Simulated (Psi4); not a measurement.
Single-point calculation of ZnB2H2O

System: ZnB2H2O.
Method: MP2/def2-TZVP, RHF (Psi4 1.11).

The geometry comes from this level: PBE0-D4/def2-TZVP.

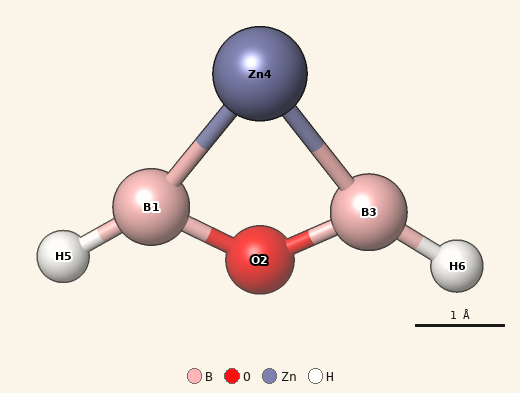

**Figure 1.** The structure (ball-and-stick view, seen at an oblique angle; atoms are numbered from 1 in the order of the input). Sticks mark near contacts.

## Key numbers

- outcome: converged
- total energy: −1904.290737 hartree
- SCF energy: −1903.201018 hartree
- MP2 energy: −1904.290737 hartree
- correlation energy: −1.089719 hartree
- basis functions: 153
- HOMO of the SCF reference: −7.82 eV
- LUMO of the SCF reference: 0.54 eV
- hardware: 1 thread of AMD EPYC (Zen 5), 16 GiB of memory available, shared host
- wall time: 3.6 s
- peak memory: 0.32 GiB

## Input (job.py)
```python
import psi4

psi4.set_memory(1600000000)
psi4.set_num_threads(1)
psi4.core.set_output_file('b2h2ozn.out', False)

m = psi4.geometry("""
0 1
B     -0.627200     0.542100    -0.897500
O      0.285900     0.514800     0.146400
B      0.606500    -0.629100     0.862700
Zn    -0.811100    -1.552300    -0.460100
H     -0.822400     1.590100    -1.441800
H      1.410400    -0.529500     1.743900
symmetry c1
""")

options = {'basis': 'def2-TZVP', 'scf_type': 'df', 'num_frozen_docc': 8, 'guess': 'huckel'}
psi4.set_options(options)

e, wfn = psi4.energy("mp2", molecule=m, return_wfn=True)
print(f'total energy {e:.8f} hartree = {e * 27.211386:.5f} eV')
for k, v in sorted(psi4.core.scalar_variables().items()):
    print(f'{k:45s} {v:18.10f}')
```

Command:
```bash
python job.py
```

## Log
```
=> Loading Basis Set <=

    Name: DEF2-TZVP
    Role: ORBITAL
    Keyword: BASIS

         ---------------------------------------------------------
                                   SCF
                              RHF Reference
                        1 Threads,   1525 MiB Core
         ---------------------------------------------------------

  ==> Geometry <==

    Molecular point group: c1
    Full point group: C1

    Geometry (in Angstrom), charge = 0, multiplicity = 1:

       Center              X                  Y                   Z               Mass
    ------------   -----------------  -----------------  -----------------  -----------------
         B           -0.175910736538     1.416411336448    -0.636329914737    11.009305360000
         O            0.737189263462     1.389111336448     0.407570085263    15.994914619570
         B            1.057789263462     0.245211336448     1.123870085263    11.009305360000
         ZN          -0.359810736538    -0.677988663552    -0.198929914737    63.929142010000
         H           -0.371110736538     2.464411336448    -1.180629914737     1.007825032230
         H            1.861689263462     0.344811336448     2.005070085263     1.007825032230

  Running in c1 symmetry.

  Rotational constants: A =      0.39319  B =      0.15518  C =      0.11127 [cm^-1]
  Rotational constants: A =  11787.47945  B =   4652.17481  C =   3335.67933 [MHz]
  Nuclear repulsion =  181.900182713959623

  Charge       = 0
  Multiplicity = 1
  Electrons    = 50
  Nalpha       = 25
  Nbeta        = 25

  ==> Algorithm <==

  SCF Algorithm Type is DF.
  DIIS enabled.
  MOM disabled.
  Fractional occupation disabled.
  Guess Type is HUCKEL.
  Energy threshold   = 1.00e-08
  Density threshold  = 1.00e-08
  Integral threshold = 1.00e-12

  ==> Primary Basis <==

  Basis Set: DEF2-TZVP
    Blend: DEF2-TZVP
    Number of shells: 57
    Number of basis functions: 153
    Number of Cartesian functions: 175
    Spherical Harmonics?: true
    Max angular momentum: 3

   => Loading Basis Set <=

    Name: (DEF2-TZVP AUX)
    Role: JKFIT
    Keyword: DF_BASIS_SCF

  ==> Integral Setup <==

  DFHelper Memory: AOs need 0.100 GiB; user supplied 1.118 GiB.
  SCF_SUBTYPE=INCORE selected. In-core MEM_DF algorithm will be used.
  Using in-core AOs.

  ==> MemDFJK: Density-Fitted J/K Matrices <==

    J tasked:                   Yes
    K tasked:                   Yes
    wK tasked:                   No
    Memory [MiB]:              1144
    Algorithm:                 Core
    Schwarz Cutoff:           1E-12
    Mask sparsity (%):       1.4695
    Fitting Condition:        1E-10

   => Auxiliary Basis Set <=

  Basis Set: (DEF2-TZVP AUX)
    Blend: DEF2-UNIVERSAL-JKFIT
    Number of shells: 145
    Number of basis functions: 527
    Number of Cartesian functions: 688
    Spherical Harmonics?: true
    Max angular momentum: 6

  Minimum eigenvalue in the overlap matrix is 3.1027284710E-04.
  Reciprocal condition number of the overlap matrix is 4.1058048591E-05.
    Using symmetric orthogonalization.

  ==> Pre-Iterations <==

   -------------------------------------------------------
    Irrep   Nso     Nmo     Nalpha   Nbeta   Ndocc  Nsocc
   -------------------------------------------------------
     A        153     153      25      25      25       0
   -------------------------------------------------------
    Total     153     153      25      25      25       0
   -------------------------------------------------------

  ==> Iterations <==

                           Total Energy        Delta E     RMS |[F,P]|

   @DF-RHF iter   1: -1900.30281863970890   -1.90030e+03   2.36860e-02 ADIIS/DIIS
   @DF-RHF iter   2: -1850.13750221670148    5.01653e+01   5.40328e-02 ADIIS/DIIS
   @DF-RHF iter   3: -1902.96906543023374   -5.28316e+01   4.98115e-03 ADIIS/DIIS
   @DF-RHF iter   4: -1903.12343059787395   -1.54365e-01   2.75039e-03 ADIIS/DIIS
   @DF-RHF iter   5: -1903.19568035676252   -7.22498e-02   7.75641e-04 ADIIS/DIIS
   @DF-RHF iter   6: -1903.20035795268291   -4.67760e-03   2.05095e-04 ADIIS/DIIS
   @DF-RHF iter   7: -1903.20091417772846   -5.56225e-04   8.11265e-05 DIIS
   @DF-RHF iter   8: -1903.20101350177788   -9.93240e-05   9.98932e-06 DIIS
   @DF-RHF iter   9: -1903.20101754050938   -4.03873e-06   4.89566e-06 DIIS
   @DF-RHF iter  10: -1903.20101798116434   -4.40655e-07   1.99746e-06 DIIS
   @DF-RHF iter  11: -1903.20101807073547   -8.95711e-08   2.63954e-07 DIIS
   @DF-RHF iter  12: -1903.20101807223341   -1.49794e-09   6.03019e-08 DIIS
   @DF-RHF iter  13: -1903.20101807240030   -1.66892e-10   1.58123e-08 DIIS
   @DF-RHF iter  14: -1903.20101807240849   -8.18545e-12   3.83244e-09 DIIS
  Energy and wave function converged.

  ==> Post-Iterations <==

    Orbital Energies [Eh]
    ---------------------

    Doubly Occupied:

       1A   -353.322555     2A    -44.382513     3A    -38.947336
       4A    -38.946658     5A    -38.944601     6A    -20.583450
       7A     -7.632879     8A     -7.632861     9A     -5.658920
      10A     -3.865190    11A     -3.863791    12A     -3.858729
      13A     -1.374882    14A     -0.813757    15A     -0.813738
      16A     -0.809391    17A     -0.800186    18A     -0.798519
      19A     -0.776155    20A     -0.640757    21A     -0.582755
      22A     -0.558822    23A     -0.531971    24A     -0.350488
      25A     -0.287416

    Virtual:

      26A      0.019957    27A      0.040740    28A      0.086364
      29A      0.107276    30A      0.120158    31A      0.146544
      32A      0.159380    33A      0.177840    34A      0.179785
      35A      0.233148    36A      0.233734    37A      0.270062
      38A      0.294036    39A      0.299901    40A      0.316311
      41A      0.330465    42A      0.342703    43A      0.348579
      44A      0.389969    45A      0.410321    46A      0.417269
      47A      0.446622    48A      0.450930    49A      0.489348
      50A      0.560572    51A      0.563751    52A      0.583551
      53A      0.634966    54A      0.681176    55A      0.681450
      56A      0.690924    57A      0.699540    58A      0.743657
      59A      0.763758    60A      0.780118    61A      0.812839
      62A      0.863757    63A      0.934294    64A      0.952417
      65A      0.987627    66A      0.990606    67A      1.043448
      68A      1.087897    69A      1.088183    70A      1.155135
      71A      1.193471    72A      1.194037    73A      1.265629
      74A      1.399700    75A      1.429314    76A      1.433963
      77A      1.450167    78A      1.494681    79A      1.536900
      80A      1.682866    81A      1.706919    82A      1.754172
      83A      1.796786    84A      1.912023    85A      1.951035
      86A      1.965427    87A      1.966175    88A      2.021388
      89A      2.022702    90A      2.078573    91A      2.082627
      92A      2.091767    93A      2.113674    94A      2.116502
      95A      2.143020    96A      2.194122    97A      2.195250
      98A      2.257936    99A      2.280776   100A      2.293665
     101A      2.317297   102A      2.327346   103A      2.361295
     104A      2.451001   105A      2.574627   106A      2.666662
     107A      2.710833   108A      2.754067   109A      2.767174
     110A      2.786978   111A      2.805970   112A      2.887439
     113A      3.066740   114A      3.089546   115A      3.094215
     116A      3.126684   117A      3.198052   118A      3.290260
     119A      3.384634   120A      3.411350   121A      3.496802
     122A      3.731419   123A      3.891427   124A      4.008283
     125A      4.191519   126A      4.729186   127A      5.422899
     128A      5.455657   129A      5.456240   130A      5.639354
     131A      5.656934   132A      5.688791   133A      5.726546
     134A      5.942983   135A      6.023038   136A      6.105762
     137A      6.334668   138A      6.398041   139A      7.047343
     140A      7.067935   141A      7.070826   142A      7.073144
     143A      7.078899   144A      7.113275   145A      7.123866
     146A      7.157809   147A      7.206637   148A      7.323989
     149A      7.534682   150A      7.624321   151A     15.352011
     152A     15.522522   153A     45.173618

    Final Occupation by Irrep:
              A
    DOCC [    25 ]
    NA   [    25 ]
    NB   [    25 ]

  @DF-RHF Final Energy: -1903.20101807240849

   => Energetics <=

    Nuclear Repulsion Energy =            181.9001827139596230
    One-Electron Energy =               -3016.6457639309401202
    Two-Electron Energy =                 931.5445631445720664
    Total Energy =                      -1903.2010180724084876

Computation Completed

Properties will be evaluated at   0.000000,   0.000000,   0.000000 [a0]

Properties computed using the SCF density matrix

 Multipole Moments:

 ------------------------------------------------------------------------------------
     Multipole            Electronic (a.u.)      Nuclear  (a.u.)        Total (a.u.)
 ------------------------------------------------------------------------------------

 L = 1.  Multiply by 2.5417464519 to convert [e a0] to [Debye]
 Dipole X            :         -2.3706413            1.8957037           -0.4749376
 Dipole Y            :         -4.4676688            3.5726535           -0.8950152
 Dipole Z            :         -1.3109959            1.0484281           -0.2625678
 Magnitude           :                                                    1.0466900

 ------------------------------------------------------------------------------------

	total time  =          2 seconds =       0.03 minutes

  //>>>>>>>>>>>>>>>>>>>>>>>>>>>>>>>>>>>//
  //               DFMP2               //
  //<<<<<<<<<<<<<<<<<<<<<<<<<<<<<<<<<<<//

   => Loading Basis Set <=

    Name: (DEF2-TZVP AUX)
    Role: RIFIT
    Keyword: DF_BASIS_MP2

	 --------------------------------------------------------
	                          DF-MP2
	      2nd-Order Density-Fitted Moller-Plesset Theory
	              RMP2 Wavefunction,   1 Threads

	 --------------------------------------------------------

   => Auxiliary Basis Set <=

  Basis Set: (DEF2-TZVP AUX)
    Blend: DEF2-TZVP-RI
    Number of shells: 119
    Number of basis functions: 443
    Number of Cartesian functions: 578
    Spherical Harmonics?: true
    Max angular momentum: 5

	 --------------------------------------------------------
	                 NBF =   153, NAUX =   443
	 --------------------------------------------------------
	   CLASS    FOCC     OCC    AOCC    AVIR     VIR    FVIR
	   PAIRS       8      25      17     128     128       0
	 --------------------------------------------------------

	-----------------------------------------------------------
	 ==================> DF-MP2 Energies <====================
	-----------------------------------------------------------
	 Reference Energy          =   -1903.2010180724084876 [Eh]
	 Singles Energy            =      -0.0000000000000000 [Eh]
	 Same-Spin Energy          =      -0.3331281584899112 [Eh]
	 Opposite-Spin Energy      =      -0.7565909353135538 [Eh]
	 Correlation Energy        =      -1.0897190938034651 [Eh]
	 Total Energy              =   -1904.2907371662120113 [Eh]
	-----------------------------------------------------------
	 ================> DF-SCS-MP2 Energies <==================
	-----------------------------------------------------------
	 SCS Same-Spin Scale       =       0.3333333333333333 [-]
	 SCS Opposite-Spin Scale   =       1.2000000000000000 [-]
	 SCS Same-Spin Energy      =      -0.1110427194966370 [Eh]
	 SCS Opposite-Spin Energy  =      -0.9079091223762645 [Eh]
	 SCS Correlation Energy    =      -1.0189518418729016 [Eh]
	 SCS Total Energy          =   -1904.2199699142813643 [Eh]
	-----------------------------------------------------------

	total time  =          0 seconds =       0.00 minutes
```

## Standard output
```
total energy -1904.29073717 hartree = -51818.39031 eV
CURRENT CORRELATION ENERGY                         -1.0897190938
CURRENT ENERGY                                  -1904.2907371662
CURRENT REFERENCE ENERGY                        -1903.2010180724
CUSTOM SCS-MP2 CORRELATION ENERGY                  -1.0189518419
CUSTOM SCS-MP2 TOTAL ENERGY                     -1904.2199699143
DD SOLVATION ENERGY                                 0.0000000000
HF KINETIC ENERGY                                1903.1008757386
HF POTENTIAL ENERGY                             -3806.3018938110
HF TOTAL ENERGY                                 -1903.2010180724
HF VIRIAL RATIO                                     2.0000526206
MP2 CORRELATION ENERGY                             -1.0897190938
MP2 DOUBLES ENERGY                                 -1.0897190938
MP2 OPPOSITE-SPIN CORRELATION ENERGY               -0.7565909353
MP2 SAME-SPIN CORRELATION ENERGY                   -0.3331281585
MP2 SINGLES ENERGY                                 -0.0000000000
MP2 TOTAL ENERGY                                -1904.2907371662
NUCLEAR REPULSION ENERGY                          181.9001827140
ONE-ELECTRON ENERGY                             -3016.6457639309
PCM POLARIZATION ENERGY                             0.0000000000
PE ENERGY                                           0.0000000000
SCF ITERATION ENERGY                            -1903.2010180724
SCF ITERATIONS                                     14.0000000000
SCF TOTAL ENERGY                                -1903.2010180724
SCS-MP2 CORRELATION ENERGY                         -1.0189518419
SCS-MP2 TOTAL ENERGY                            -1904.2199699143
TWO-ELECTRON ENERGY                               931.5445631446
```

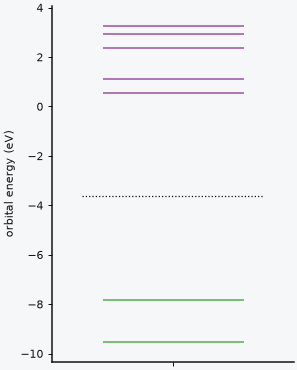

**Figure 2.** Orbital energies near the frontier (SCF reference); the dotted line parts filled from empty levels, and levels within 0.02 eV of each other stand side by side. Highest filled −7.82 eV, lowest empty 0.54 eV, 8.36 eV apart.
